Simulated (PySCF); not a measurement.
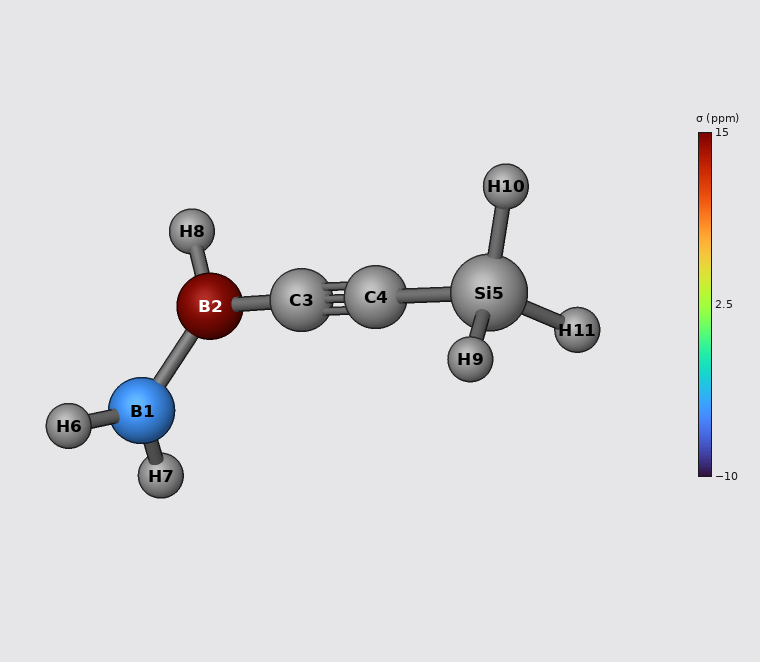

Atoms are coloured by their isotropic NMR shieldings (B only, the others grey). Computed geometry: GFN2-xTB optimisation. No frequency run is at hand to confirm it as a minimum. Properties computed with GIAO PBE0/pcSseg-1 NMR shielding, non-relativistic, gas phase (PySCF 2.14.0).

List the isotropic NMR shieldings of the B atoms.

| atom | σ (ppm) |
| --- | --- |
| B1 | −5.2 |
| B2 | 14.4 |

The geometry is semi-empirical. Around B, Si such bond lengths and angles can be off by a tenth of an ångström or more and by several degrees, and values that hang on the shape move with them.

Time and hardware: the PBE0/pcSseg-1 NMR shielding run behind this (11 atoms in its input) took 17 s on one thread of Arm Neoverse N1, with a peak memory of 0.55 GiB. The host was shared, so the time is rough.
